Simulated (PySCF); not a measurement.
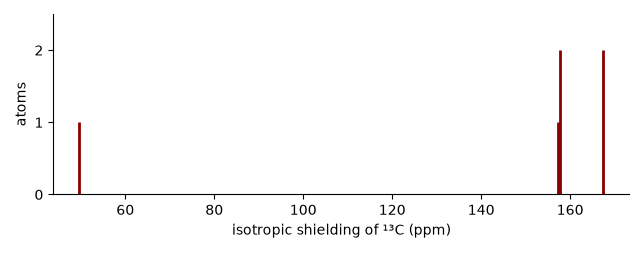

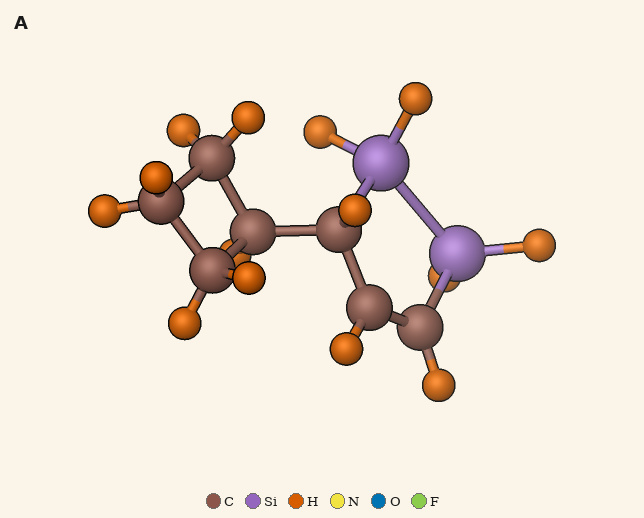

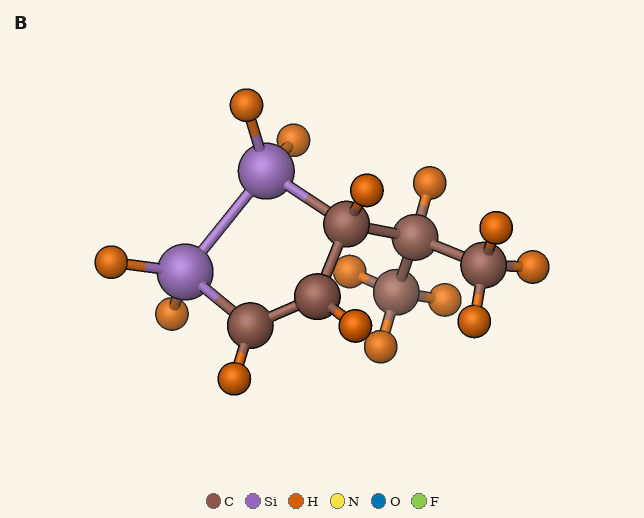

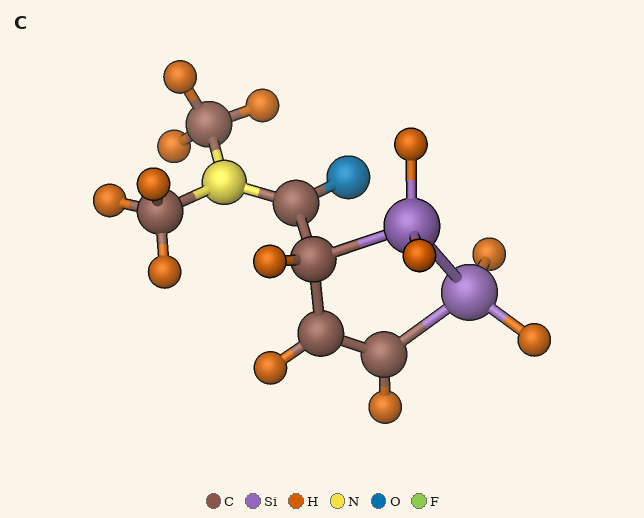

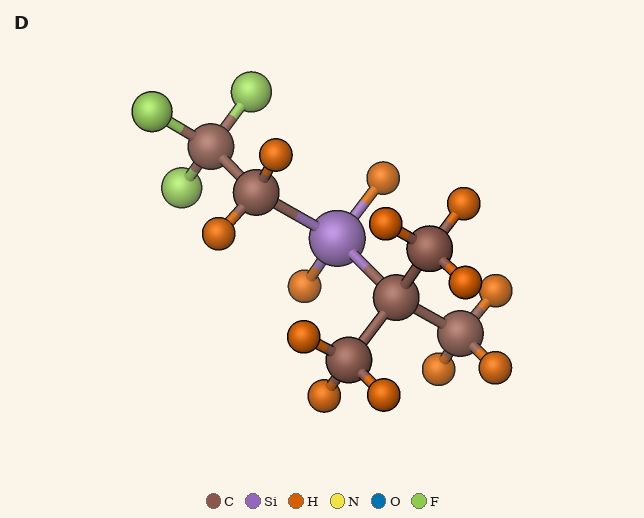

The sticks are computed shieldings of one of the molecules, for one fixed geometry (GFN2-xTB) with near-equal lines merged to their mean. Low shielding means a high chemical shift. Method: GIAO PBE0/pcSseg-1 NMR shielding, non-relativistic, gas phase (PySCF 2.14.0).

Which molecule gives this pattern?

D, `CC(C)(C)[SiH2]CC(F)(F)F`. Its 6 C atoms give lines at 49.7, 157.3, 157.8 (2 atoms), 167.4 (2 atoms) ppm.

The geometry is semi-empirical. Around Si such bond lengths and angles can be off by a tenth of an ångström or more and by several degrees, and values that hang on the shape move with them.

Timing: 4 timed runs behind this (PBE0/pcSseg-1 NMR shielding; inputs of 22 to 23 atoms) took 57 to 80 s of wall time each, on one thread of Arm Neoverse V1 or Arm Neoverse V2. The hosts were shared with other jobs.
